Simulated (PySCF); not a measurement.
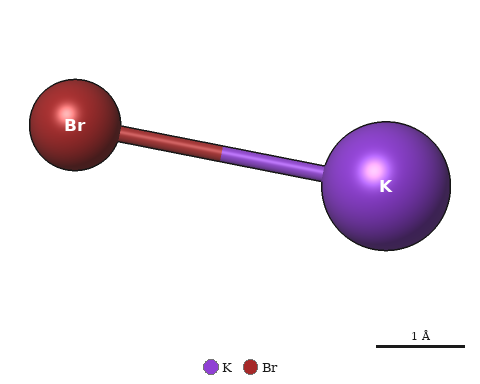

A diatomic species, drawn at its HF/3-21G (UHF) bond length. Charge +1, doublet. Singly occupied orbitals: π↑. Program: PySCF 2.14.0; non-relativistic.

Give the equilibrium distance, the harmonic wavenumber and the dissociation energy to ground-configuration atoms with BHandHLYP/3-21G (UKS); HF/3-21G (UHF); PBE0/3-21G (UKS); SCS-MP2/3-21G (UHF); r2SCAN0/3-21G (UKS); revPBE/3-21G (UKS).

The species is KBr(+).

```tsv
level	r_e (Å)	ω_e (cm⁻¹)	D_e (eV)
BHandHLYP/3-21G (UKS)	3.529	82	0.27
HF/3-21G (UHF)	3.641	73	0.22
PBE0/3-21G (UKS)	3.556	78	0.27
SCS-MP2/3-21G (UHF)	3.641	76	0.24
r2SCAN0/3-21G (UKS)	3.563	77	0.24
revPBE/3-21G (UKS)	3.633	76	0.28
```
